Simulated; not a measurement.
# LiBr (001) on SrNbO3(001): work function and capacitance, part 2 of 5

Aim: how a film of LiBr (001) changes the work function of SrNbO3(001), and how thick it looks to a field.

Plane-wave DFT, PBE-D3(BJ), built-in PAW.

So far, work function, upper face (eV): step 2 (the bare metal) 2.00.

## Step 3: Film on the metal, relaxed, 17 atoms, units 1

System of this step: 1 unit of LiBr (001) on SrNbO3(001). The cell holds 17 atoms: 3 Sr, 9 O, 3 Nb, 1 Li and 1 Br. Its edges and angles: a = 3.889 Å, b = 3.889 Å, c = 31.386 Å, α = 90.0°, β = 90.0°, γ = 90.0°. Regions: metal, 15 atoms (3 Sr, 9 O and 3 Nb); film, 2 atoms (1 Li and 1 Br). Vacuum lies along c.

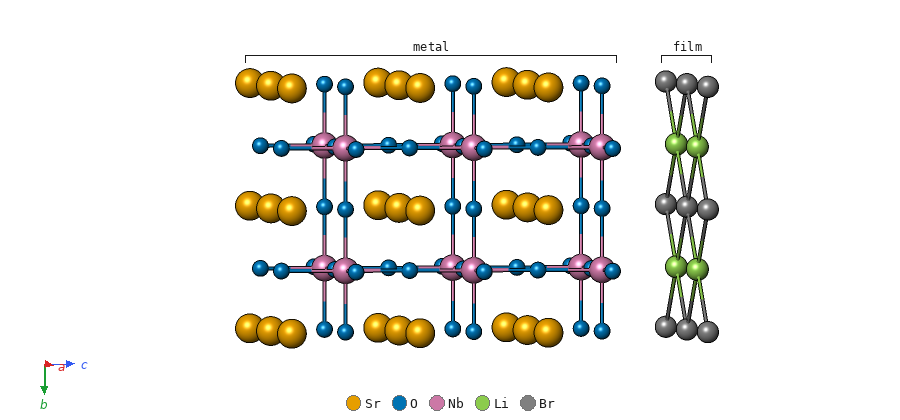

The cell of this step (strontium orange, oxygen blue, niobium pink, lithium green, bromine grey). 2×2×1 cells are drawn. Some periodic images of atoms are drawn too.

The structure is relaxed first, because levels and dipoles at a surface follow the positions of the outer atoms.

Input file input.yaml:

```yaml
crystal:
  lattice:
    - [3.8890873, 0.0, 0.0]
    - [0.0, 3.8890873, 0.0]
    - [0.0, 0.0, 31.3857398802]
  atoms:
    - { symbol: Sr, position: [0.0, 0.0, 0.2867544316] }
    - { symbol: O, position: [0.5, 0.5, 0.2867544316] }
    - { symbol: Nb, position: [0.5, 0.5, 0.3525151237] }
    - { symbol: O, position: [0.0, 0.5, 0.3525151237] }
    - { symbol: O, position: [0.5, 0.0, 0.3525151237] }
    - { symbol: Sr, position: [0.0, 0.0, 0.4182758158] }
    - { symbol: O, position: [0.5, 0.5, 0.4182758158] }
    - { symbol: Nb, position: [0.5, 0.5, 0.4840365079] }
    - { symbol: O, position: [0.0, 0.5, 0.4840365079] }
    - { symbol: O, position: [0.5, 0.0, 0.4840365079] }
    - { symbol: Sr, position: [0.0, 0.0, 0.5497971999] }
    - { symbol: O, position: [0.5, 0.5, 0.5497971999] }
    - { symbol: Nb, position: [0.5, 0.5, 0.615557892] }
    - { symbol: O, position: [0.0, 0.5, 0.615557892] }
    - { symbol: O, position: [0.5, 0.0, 0.615557892] }
    - { symbol: Li, position: [0.5, 0.5, 0.7132455684] }
    - { symbol: Br, position: [0.0, 0.0, 0.7132455684] }
kpoints:
  mp_grid: { grid: [10, 10, 1] }
hamiltonian:
  xc: pbe
  dispersion: d3bj
scf:
  occupations: { method: fermi_dirac, width: 0.1 }
  convergence: { dr2_threshold: 1.0e-09 }
efield:
  axis: 3
  dipole_correction: true
  ramp_position: 0.97
  ramp_width: 0.06
relax:
  f_tol: 0.01
  max_steps: 90
  constraints: [{ sites: [0, 1, 2, 3, 4, 5, 6] }]
output:
  write_potential: true
  write_density: true
  volumetric_format: npy
```

Run with:

```console
dft run input.yaml --threads 4 --pin off --max-ram 12288MiB --backend cpu --events-out ev --progress --plain --runs-dir out
```

Numbers of over 12 decimals in the logs are rounded to 6 here.

The program printed:

```text
[...]
Crystal: 17 atoms, lattice volume = 474.709 Å³
Basis set: ecut = 420 eV, 9377 PW (Γ), exchange–correlation on 54×54×432 points (8 copies of the dense FFT grid, shifted against one another)
Bands: 84, of which v1, the nominal top of the filled ones, is band 67 counted from 1 (66 counted from 0)
Symmetry: 8 space group operations
[...]
k-points: 21 of 100
[...]
SCF iter   1: F=—  HF=-32407.875358 eV  |F-HF|=—  |Δ(HF+E_count)|=         —  Δρ=4.13e-3  dr2=1.22e0  ethr=1.77e-3  p=-0.140 e·Å  D=-5.34e-2 V/Å  ΔV_dip=1.68 eV  dr2_dipole=5.88e-1  V_vac-E_F(+/−)=3.76/2.08 eV  ⟨swp⟩=13.5  Hψ=11084  notcnv=0  defer=3
[...]
SCF iter  14: F=-32407.823542 eV  HF=-32407.823542 eV  |F-HF|=1.56e-10  |Δ(HF+E_count)|=  5.31e-10  Δρ=2.34e-7  dr2=4.74e-10  ethr=1.00e-12  p=-0.058 e·Å  D=-2.21e-2 V/Å  ΔV_dip=0.69 eV  dr2_dipole=2.53e-11  V_vac-E_F(+/−)=2.97/2.28 eV  ⟨swp⟩=7.8  Hψ=12157  notcnv=0
[...]
SCF 1 converged in 14 iterations: F = -32407.823542 eV  dr2 = 4.74e-10
[...]
relax step   1: F+E_penalty+E_count = -32407.82354180 eV  Δ(F+E_penalty+E_count) = +0.000e0 eV  max|allowed force component| = 1.859e0 eV/Å  Δτ_max = 0.0000 Å  (14 SCF iters, accepted)
[...]
SCF iter  12: F=-32407.997040 eV  HF=-32407.997040 eV  |F-HF|=2.91e-10  |Δ(HF+E_count)|=   2.47e-9  Δρ=1.39e-7  dr2=1.36e-10  ethr=1.00e-12  p=-0.004 e·Å  D=-1.41e-3 V/Å  ΔV_dip=0.04 eV  dr2_dipole=2.33e-11  V_vac-E_F(+/−)=2.32/2.28 eV  ⟨swp⟩=9.4  Hψ=11520  notcnv=0
[...]
SCF 2 converged in 12 iterations: F = -32407.997040 eV  dr2 = 1.36e-10
relax step   2: F+E_penalty+E_count = -32407.99704021 eV  Δ(F+E_penalty+E_count) = -1.735e-1 eV  max|allowed force component| = 4.792e-1 eV/Å  Δτ_max = 0.1949 Å  (12 SCF iters, accepted)
[...]
SCF iter  11: F=-32408.040944 eV  HF=-32408.040944 eV  |F-HF|=9.02e-10  |Δ(HF+E_count)|=   1.76e-9  Δρ=1.64e-7  dr2=3.06e-10  ethr=1.00e-12  p=-0.003 e·Å  D=-1.01e-3 V/Å  ΔV_dip=0.03 eV  dr2_dipole=1.35e-13  V_vac-E_F(+/−)=2.31/2.28 eV  ⟨swp⟩=9.2  Hψ=11412  notcnv=0
[...]
SCF 3 converged in 11 iterations: F = -32408.040944 eV  dr2 = 3.06e-10
relax step   3: F+E_penalty+E_count = -32408.04094379 eV  Δ(F+E_penalty+E_count) = -4.390e-2 eV  max|allowed force component| = 2.884e-1 eV/Å  Δτ_max = 0.1947 Å  (11 SCF iters, accepted)
[...]
relax step   4: F+E_penalty+E_count = -32408.05130097 eV  Δ(F+E_penalty+E_count) = -1.036e-2 eV  max|allowed force component| = 2.744e-1 eV/Å  Δτ_max = 0.2000 Å  (11 SCF iters, accepted)
[...]
relax step   5: F+E_penalty+E_count = -32408.05822130 eV  Δ(F+E_penalty+E_count) = -6.920e-3 eV  max|allowed force component| = 7.083e-2 eV/Å  Δτ_max = 0.0833 Å  (10 SCF iters, accepted)
[...]
relax step   6: F+E_penalty+E_count = -32408.06017076 eV  Δ(F+E_penalty+E_count) = -1.949e-3 eV  max|allowed force component| = 3.517e-2 eV/Å  Δτ_max = 0.0898 Å  (10 SCF iters, accepted)
[...]
relax step   7: F+E_penalty+E_count = -32408.06027741 eV  Δ(F+E_penalty+E_count) = -1.066e-4 eV  max|allowed force component| = 1.253e-2 eV/Å  Δτ_max = 0.0151 Å  (8 SCF iters, accepted)
SCF iter   1: F=—  HF=-32408.058706 eV  |F-HF|=—  |Δ(HF+E_count)|=         —  Δρ=1.86e-4  dr2=4.54e-4  ethr=3.15e-6  p=0.003 e·Å  D=1.01e-3 V/Å  ΔV_dip=-0.03 eV  dr2_dipole=5.59e-5  V_vac-E_F(+/−)=2.25/2.28 eV  ⟨swp⟩=2.7  Hψ=3271  notcnv=0  defer=23
[...]
SCF iter   8: F=-32408.060355 eV  HF=-32408.060355 eV  |F-HF|=5.46e-11  |Δ(HF+E_count)|=   5.79e-9  Δρ=2.10e-7  dr2=6.11e-10  ethr=1.00e-12  p=0.003 e·Å  D=1.16e-3 V/Å  ΔV_dip=-0.04 eV  dr2_dipole=2.65e-11  V_vac-E_F(+/−)=2.24/2.28 eV  ⟨swp⟩=9.1  Hψ=11011  notcnv=0
[...]
SCF 8 converged in 8 iterations: F = -32408.060355 eV  dr2 = 6.11e-10
relax step   8: F+E_penalty+E_count = -32408.06035477 eV  Δ(F+E_penalty+E_count) = -7.737e-5 eV  max|allowed force component| = 3.737e-3 eV/Å  Δτ_max = 0.0133 Å  (8 SCF iters, accepted)
NSCF: frozen V_eff on 21 k-points
[...]
SCF converged after 8 iterations
Free energy (F): -32408.060355 eV
[...]
Internal energy: -32407.876958 eV  (E = F + TS)
E sigma→0 (E₀):  -32407.968656 eV
Entropy (-TS):   -0.183397 eV (-10.788 meV/atom)
Fermi energy:    5.100411 eV
Dipole field:    D = 0.001163 V/Å  (p = 0.003051 e·Å, saw-weighted, corrected)
Work function:   Φ+ = 2.2448 eV   Φ− = 2.2811 eV
[...]
--- Forces (eV/Å), atoms counted from 1 ---
  atom   1  Sr    -0.00000000     0.00000000     0.39433888
  atom   2  O      0.00000000     0.00000000    -0.12115000
  atom   3  Nb    -0.00000000     0.00000000    -0.65448646
  atom   4  O      0.00000000     0.00000000     0.13554751
  atom   5  O      0.00000000     0.00000000     0.13554751
  atom   6  Sr     0.00000000     0.00000000     0.11520727
  atom   7  O     -0.00000000     0.00000000    -0.00818444
  atom   8  Nb    -0.00000000     0.00000000    -0.00064823
  atom   9  O      0.00000000     0.00000000    -0.00001289
  atom  10  O      0.00000000     0.00000000    -0.00001289
  atom  11  Sr    -0.00000000     0.00000000     0.00067630
  atom  12  O      0.00000000     0.00000000    -0.00018895
  atom  13  Nb    -0.00000000     0.00000000     0.00373722
  atom  14  O      0.00000000     0.00000000    -0.00114896
  atom  15  O      0.00000000     0.00000000    -0.00114896
  atom  16  Li     0.00000000     0.00000000    -0.00060675
  atom  17  Br    -0.00000000     0.00000000     0.00254989
  max |Σ_I F_I| component: 1.61e-5 eV/Å
--- Band table (eV; the first three rows and the last of 21) ---
  k-point 0: bands = [... 63 lower, 1.2744, 1.2744, 3.9334, 4.0706, 4.0706, 4.0913, 4.3804, 4.8895, ... 13 higher]
  k-point 1: bands = [... 63 lower, 1.1615, 1.1697, 4.0867, 4.2500, 4.3219, 4.3939, 4.6909, 4.9599, ... 13 higher]
  k-point 2: bands = [... 63 lower, 1.0110, 1.1919, 4.1546, 4.9703, 4.9948, 4.9987, 5.1556, 5.2411, ... 13 higher]
  k-point 20: bands = [... 63 lower, 1.3934, 1.9823, 5.9620, 7.0042, 7.0042, 7.1516, 7.1516, 7.3937, ... 13 higher]
--- Relaxed structure (8 steps of the walk, 8 accepted, 0 SCFs on fresh bases) ---
  F+E_penalty+E_count = -32408.06035477 eV   max|allowed force component| = 3.737e-3 eV/Å
  atoms:
    - { symbol: Sr, position: [0.0, 0.0, 0.2867544316] }
    - { symbol: O, position: [0.5, 0.5, 0.2867544316] }
    - { symbol: Nb, position: [0.5, 0.5, 0.3525151237] }
    - { symbol: O, position: [0.0, 0.5, 0.3525151237] }
    - { symbol: O, position: [0.5, 0.0, 0.3525151237] }
    - { symbol: Sr, position: [0.0, 0.0, 0.418276] }
    - { symbol: O, position: [0.5, 0.5, 0.418276] }
    - { symbol: Nb, position: [0.5, 0.5, 0.483733] }
    - { symbol: O, position: [0, 0.5, 0.483790] }
    - { symbol: O, position: [0.5, 0.0, 0.483790] }
    - { symbol: Sr, position: [0, 0.0, 0.552223] }
    - { symbol: O, position: [0.5, 0.5, 0.549410] }
    - { symbol: Nb, position: [0.5, 0.5, 0.612313] }
    - { symbol: O, position: [0, 0.5, 0.614173] }
    - { symbol: O, position: [0.5, 0.0, 0.614173] }
    - { symbol: Li, position: [0.5, 0.5, 0.734588] }
    - { symbol: Br, position: [0, 0.0, 0.731478] }
```

Run time: 3.6 min. Hardware: 4 threads of Arm Neoverse V1, shared host; peak memory 1.4 GiB.

Step by step:

```tsv
step	energy less that of the first step (eV)	largest force component (eV/Å)
1	0.0000	1.8593
2	-0.1735	0.4792
3	-0.2174	0.2884
4	-0.2278	0.2744
5	-0.2347	0.0708
6	-0.2366	0.0352
7	-0.2367	0.0125
8	-0.2368	0.0037
```

The run keeps the 8 symmetry operations that it works with, so distortions that break them were not tested.

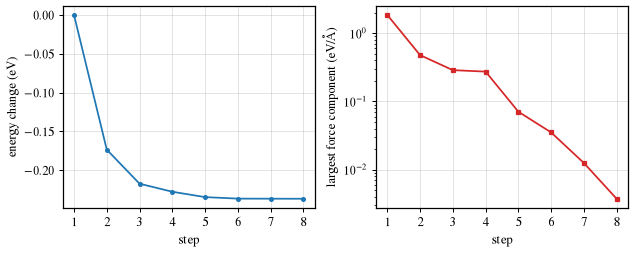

Energy and largest force along the relaxation.

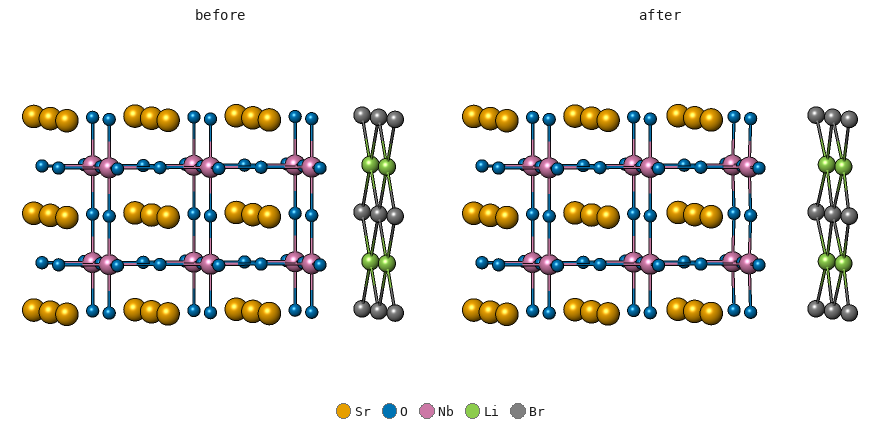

Before and after, at one scale.

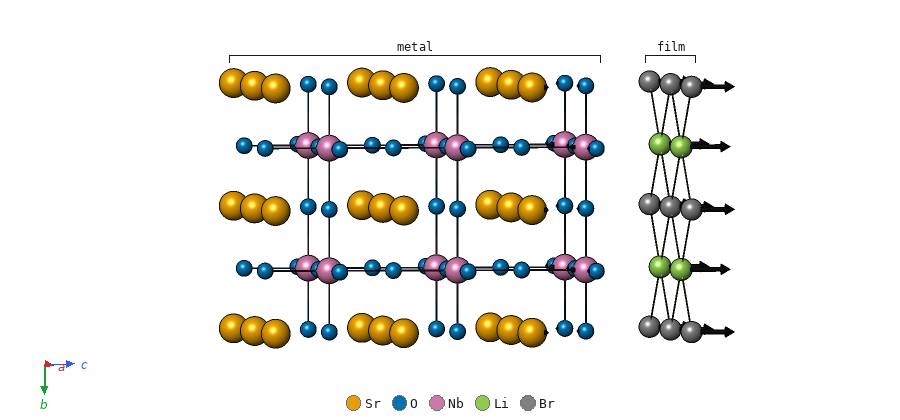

Displacements in the relaxation, exaggerated; the longest in the cell stands for 0.67 Å. 2×2×1 cells are drawn. Some periodic images of atoms are drawn too.

The atoms that moved most (Å):

```tsv
atom	dx	dy	dz	length
Li16	0.000	0.000	0.670	0.670
Br17	0.000	0.000	0.572	0.572
Nb13	0.000	0.000	-0.102	0.102
Sr11	0.000	0.000	0.076	0.076
O15	0.000	0.000	-0.043	0.043
O14	0.000	0.000	-0.043	0.043
O12	0.000	0.000	-0.012	0.012
Nb8	0.000	0.000	-0.010	0.010
```

This step gave:

| Quantity | Value |
| --- | --- |
| energy at zero smearing | -32407.9687 eV |
| work function, upper face | 2.245 eV |
| work function, lower face | 2.281 eV |
| dipole along the normal | 0.003051 e·Å |
| step between the vacuum levels | -0.03628 eV |

Running mean over 4.128 and then 2.75 Å of the planar mean; the ramp of the sawtooth is left out. The electron's electrostatic potential energy less the Fermi level by z:

```tsv
z (Å)	electron's electrostatic potential energy less the Fermi level (eV)
4	2.18
6	0.729
8	-4.56
10	-9.59
12	-10.6
14	-10.5
16	-10.6
18	-10.1
20	-6.02
22	-3.35
24	-1.79
26	1.38
28	2.24
```

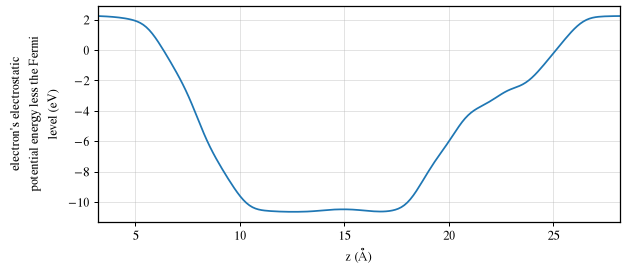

Electron's electrostatic potential energy less the Fermi level, plotted against z.

The relaxation took 8 steps and lowered the energy by 0.24 eV; the largest force on the free atoms ends at 0.0037 eV/Å.

The work function is now 2.24 eV, +0.25 eV from the bare metal.

## Step 4: Atoms held, 17 atoms, units 1, field 0.1 V/Å

A sawtooth potential applies the field, turning back in the middle of the vacuum. With the dipole correction the typed value is the field outside the slab. The induced dipole is small, so the SCF threshold is tight.

Input file input.yaml:

```yaml
crystal:
  lattice:
    - [3.8890873, 0.0, 0.0]
    - [0.0, 3.8890873, 0.0]
    - [0.0, 0.0, 31.3857398802]
  atoms:
    - { symbol: Sr, position: [0.0, 0.0, 0.2867544316] }
    - { symbol: O, position: [0.5, 0.5, 0.2867544316] }
    - { symbol: Nb, position: [0.5, 0.5, 0.3525151237] }
    - { symbol: O, position: [0.0, 0.5, 0.3525151237] }
    - { symbol: O, position: [0.5, 0.0, 0.3525151237] }
    - { symbol: Sr, position: [0.0, 0.0, 0.4182758158] }
    - { symbol: O, position: [0.5, 0.5, 0.4182758158] }
    - { symbol: Nb, position: [0.5, 0.5, 0.4837329811] }
    - { symbol: O, position: [0.0, 0.5, 0.4837898207] }
    - { symbol: O, position: [0.5, 0.0, 0.4837898207] }
    - { symbol: Sr, position: [0.0, 0.0, 0.5522233059] }
    - { symbol: O, position: [0.5, 0.5, 0.5494101203] }
    - { symbol: Nb, position: [0.5, 0.5, 0.6123132595] }
    - { symbol: O, position: [0.0, 0.5, 0.6141729053] }
    - { symbol: O, position: [0.5, 0.0, 0.6141729053] }
    - { symbol: Li, position: [0.5, 0.5, 0.7345882207] }
    - { symbol: Br, position: [0.0, 0.0, 0.7314779644] }
kpoints:
  mp_grid: { grid: [10, 10, 1] }
hamiltonian:
  xc: pbe
  dispersion: d3bj
scf:
  occupations: { method: fermi_dirac, width: 0.1 }
  convergence: { dr2_threshold: 1.0e-10 }
efield:
  axis: 3
  dipole_correction: true
  ramp_position: 0.97
  ramp_width: 0.06
  amplitude: 0.1
output:
  write_potential: true
  write_density: true
  volumetric_format: npy
```

The program printed:

```text
[...]
Crystal: 17 atoms, lattice volume = 474.709 Å³
Basis set: ecut = 420 eV, 9377 PW (Γ)
Bands: 84, of which v1, the nominal top of the filled ones, is band 67 counted from 1 (66 counted from 0)
Symmetry: 8 space group operations
[...]
k-points: 21 of 100
[...]
SCF iter   1: F=—  HF=-32430.464881 eV  |F-HF|=—  |Δ(HF+E_count)|=         —  Δρ=1.21e-1  dr2=8.67e1  ethr=3.10e-3  p=0.144 e·Å  D=5.50e-2 V/Å  ΔV_dip=-1.73 eV  dr2_dipole=1.74e0  V_vac-E_F(+/−)=5.72/4.56 eV  ⟨swp⟩=13.7  Hψ=10817  notcnv=0
[...]
SCF iter  23: F=-32408.066944 eV  HF=-32408.066944 eV  |F-HF|=3.27e-11  |Δ(HF+E_count)|=  2.91e-11  Δρ=7.43e-8  dr2=4.68e-11  ethr=1.00e-12  p=0.162 e·Å  D=6.18e-2 V/Å  ΔV_dip=-1.94 eV  dr2_dipole=4.17e-12  V_vac-E_F(+/−)=2.84/1.90 eV  ⟨swp⟩=21.6  Hψ=9024  notcnv=0
[...]
SCF 1 converged in 23 iterations: F = -32408.066944 eV  dr2 = 4.68e-11
[...]
SCF converged after 23 iterations
Free energy (F): -32408.066944 eV
[...]
Internal energy: -32407.884653 eV  (E = F + TS)
E sigma→0 (E₀):  -32407.975798 eV
Entropy (-TS):   -0.182292 eV (-10.723 meV/atom)
Fermi energy:    5.037282 eV
Dipole field:    D = 0.061821 V/Å  (p = 0.162183 e·Å, saw-weighted, corrected)
Work function:   not extracted (applied field tilts the vacuum); planar V_es + V_field profile in the machine report
[...]
--- Band table (eV; the first three rows and the last of 21) ---
  k-point 0: bands = [... 63 lower, 1.2115, 1.2115, 3.8706, 4.0075, 4.0075, 4.0281, 4.3164, 4.8076, ... 13 higher]
  k-point 1: bands = [... 63 lower, 1.1067, 1.1082, 4.0235, 4.1872, 4.2590, 4.3307, 4.6270, 4.8827, ... 13 higher]
  k-point 2: bands = [... 63 lower, 0.9512, 1.1386, 4.0913, 4.9080, 4.9321, 4.9361, 5.0926, 5.1638, ... 13 higher]
  k-point 20: bands = [... 63 lower, 1.3401, 1.9197, 5.9226, 6.9428, 6.9428, 7.0940, 7.0940, 7.3342, ... 13 higher]
```

Elapsed: 84 s, on 4 threads; peak memory 1.6 GiB; 5.4 min of CPU time.

The column dr2 measures how far the density is from self-consistency, as an energy; F and HF (Harris–Foulkes) agree once it is small.

Numbers from this step:

```yaml
energy_at_zero_smearing: -32407.9758 eV
dipole_along_the_normal: 0.1622 e·Å
```

The dipole is 0.162 e·Å.

## Step 5: Single point, 17 atoms, units 1, field -0.1 V/Å

input.yaml: that of step 4 with these lines changed.

```diff
@@ -36,3 +36,3 @@
   ramp_width: 0.06
-  amplitude: 0.1
+  amplitude: -0.1
 output:
```

The program printed:

```text
[...]
Crystal: 17 atoms, lattice volume = 474.709 Å³
Basis set: ecut = 420 eV, 9377 PW (Γ)
Bands: 84, of which v1, the nominal top of the filled ones, is band 67 counted from 1 (66 counted from 0)
Symmetry: 8 space group operations
[...]
k-points: 21 of 100
[...]
SCF iter   1: F=—  HF=-32430.498766 eV  |F-HF|=—  |Δ(HF+E_count)|=         —  Δρ=1.21e-1  dr2=8.70e1  ethr=3.10e-3  p=-0.144 e·Å  D=-5.50e-2 V/Å  ΔV_dip=1.73 eV  dr2_dipole=2.05e0  V_vac-E_F(+/−)=4.59/5.76 eV  ⟨swp⟩=14.1  Hψ=10791  notcnv=0
[...]
SCF iter  22: F=-32408.066304 eV  HF=-32408.066304 eV  |F-HF|=5.46e-11  |Δ(HF+E_count)|=  2.55e-11  Δρ=5.35e-8  dr2=2.80e-11  ethr=1.00e-12  p=-0.156 e·Å  D=-5.96e-2 V/Å  ΔV_dip=1.87 eV  dr2_dipole=2.94e-12  V_vac-E_F(+/−)=1.61/2.64 eV  ⟨swp⟩=22.0  Hψ=8396  notcnv=0
SCF 1 converged in 22 iterations: F = -32408.066304 eV  dr2 = 2.80e-11
[...]
SCF converged after 22 iterations
Free energy (F): -32408.066304 eV
[...]
Internal energy: -32407.881998 eV  (E = F + TS)
E sigma→0 (E₀):  -32407.974151 eV
Entropy (-TS):   -0.184306 eV (-10.842 meV/atom)
Fermi energy:    5.152607 eV
Dipole field:    D = -0.059644 V/Å  (p = -0.156470 e·Å, saw-weighted, corrected)
Work function:   not extracted (applied field tilts the vacuum); planar V_es + V_field profile in the machine report
[...]
--- Band table (eV; the first three rows and the last of 21) ---
  k-point 0: bands = [... 63 lower, 1.3271, 1.3271, 3.9852, 4.1227, 4.1227, 4.1437, 4.4337, 4.9613, ... 13 higher]
  k-point 1: bands = [... 63 lower, 1.2017, 1.2224, 4.1389, 4.3016, 4.3739, 4.4463, 4.7442, 5.0258, ... 13 higher]
  k-point 2: bands = [... 63 lower, 1.0612, 1.2319, 4.2069, 5.0218, 5.0464, 5.0503, 5.2078, 5.3082, ... 13 higher]
  k-point 20: bands = [... 63 lower, 1.4336, 2.0347, 5.9968, 7.0540, 7.0540, 7.1975, 7.1975, 7.4420, ... 13 higher]
```

The job ended after 83 s (4 threads; peak memory 1.6 GiB; 5.4 min of CPU time).

This step gave:

```
energy at zero smearing : -32407.9742 eV
dipole along the normal : -0.1565 e·Å
```

The dipole is -0.156 e·Å.

(Continued in part 3 of 5.)

[Logs are printed without paths, hosts, clocks, repeated set-up lines and the standing remarks that a program may print on its own settings, such as how far it seeks lower states.]

[Hosts, paths, dates, database ids (printed as entryN), source tags and the programs' standing remarks are cut or masked in the printed files.]

[Maps of the electrostatic potential energy from the program leave out the sawtooth potential of an applied field or a dipole correction, so their vacuum need not be flat; planar profiles and work functions include it.]
